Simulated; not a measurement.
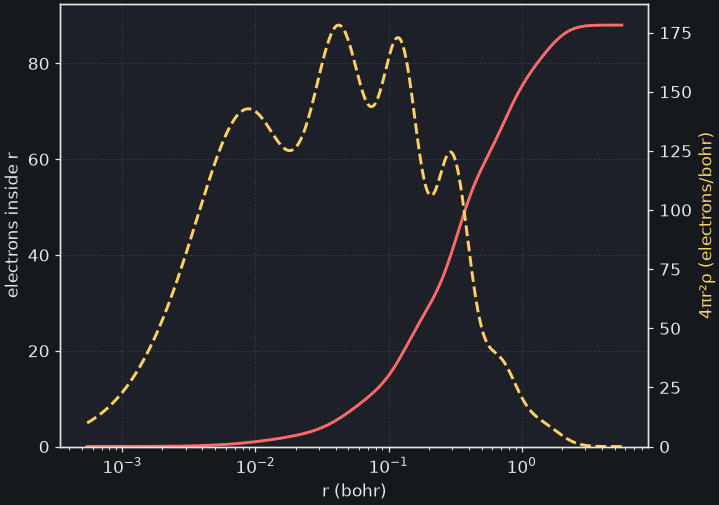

The U⁴⁺ ion in the configuration [Rn] 5f2 (5f5/2: 2). Computed with the in-house radial solver: Dirac Kohn-Sham, BLYP, spin-unpolarised, spherical densities, finite nucleus.

The plot shows the number of electrons inside radius r (solid) and the radial density 4πr²ρ (dashed).

What does the plot show?

The count levels off at 88 electrons. Half of them lie within 0.326 bohr, 90 % within 1.24 bohr and 99 % within 2.40 bohr. The radial density has minima at 0.0181, 0.0745 and 0.209 bohr, where the count stands at 2.1, 10.9 and 30.2; these part the shells that the density resolves.

Run time: the run behind this took 0.26 s of wall time on one thread (processor not recorded).
